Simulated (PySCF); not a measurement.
# C4H8O2Si (SMILES CO[C@]1(C=O)C[SiH2]1): what the fields show

```xyz
15

C     1.4920    0.1969   -1.5084
O     0.1645   -0.2247   -1.2625
C    -0.3073    0.1037    0.0099
C    -0.7322    1.4539    0.2578
O    -1.0740    1.8779    1.3469
C     0.2121   -0.7155    1.2057
Si   -1.5437   -1.1963    0.7935
H     1.7455   -0.1571   -2.5057
H     1.5752    1.2879   -1.4739
H     2.1890   -0.2317   -0.7808
H    -0.7950    2.0869   -0.6492
H     1.0272   -1.3842    0.9634
H     0.4089   -0.1144    2.0837
H    -1.7358   -2.3565   -0.0551
H    -2.6307   -0.6188    1.5529
```

Geometry: GFN2-xTB.

Computed with wB97X-D/def2-SVPD, SCF density, gas phase in PySCF.

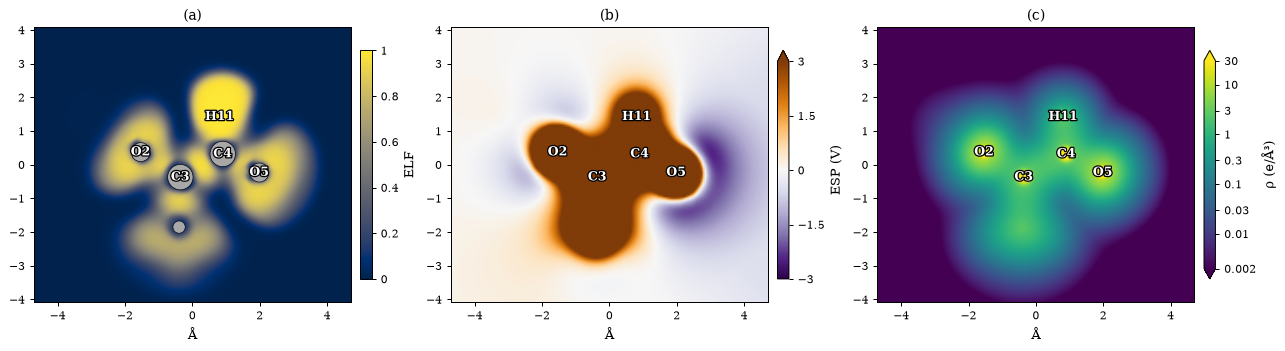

Figure 1. (a) electron localisation function; (b) molecular electrostatic potential; (c) total electron density on the plane of atoms O5, C4 and H11. Grey discs cover the atomic cores in the ELF map.

Question: Interpret the plot.

Answer: The section cuts through O, C and H sites.
C–O (1.22 Å): the density is about 3.2 e/Å³ at the midpoint; the ELF peaks at about 0.85 between the atoms: a multiple bond.
C–C (1.44 Å): the density is about 2 e/Å³ at the midpoint; the ELF peaks at about 0.95 between the atoms, as expected for a covalent bond.
C–H (1.11 Å): ρ is about 2 e/Å³ halfway; the ELF climbs to about 1 towards the hydrogen, as it does in any bond to H: an ordinary covalent bond to hydrogen.
C–O (1.40 Å): the density is about 2.1 e/Å³ at the midpoint, with its minimum of 1.8 e/Å³ about 0.5 Å from C; the ELF peaks at about 0.90 between the atoms; a polar covalent bond.
The ELF also peaks beside O5 and O2, away from the bonds: lone-pair regions.
In this plane, outside the dense part of the molecule, the potential is most negative (−2.4 V) near O5.

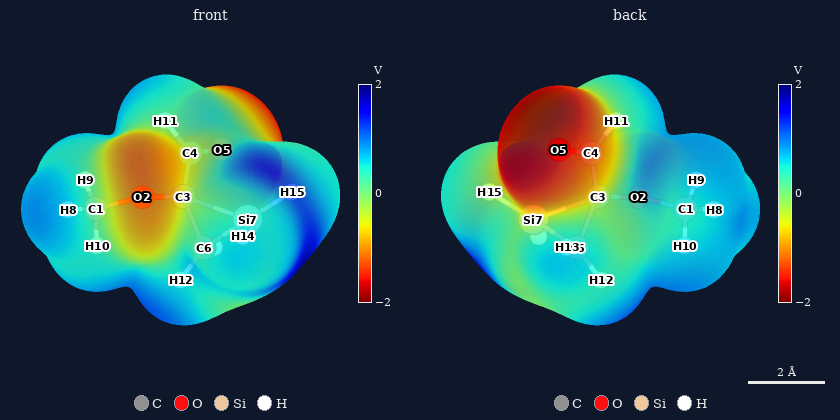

Figure 2. The molecular electrostatic potential painted on the density surface at 0.002 e/bohr³, seen from the front and from behind; the colour scale runs from red (negative) to blue (positive).

Question: Which sites attract a positive test charge, and which a negative one?

Answer: A positive charge is drawn to the negative regions and a negative charge to the positive ones. The most negative region (about −1.9 V) lies over O5, the most positive (about +1.7 V) over Si7. O5 is a likely acceptor of a hydrogen bond.

Cost: the TDDFT wB97X-D/def2-SVPD run behind this (15 atoms in its input) took 2.2 min of wall time on one thread of Intel Xeon at 2.5 GHz, with a peak memory of 0.88 GiB. The host was shared with other jobs.
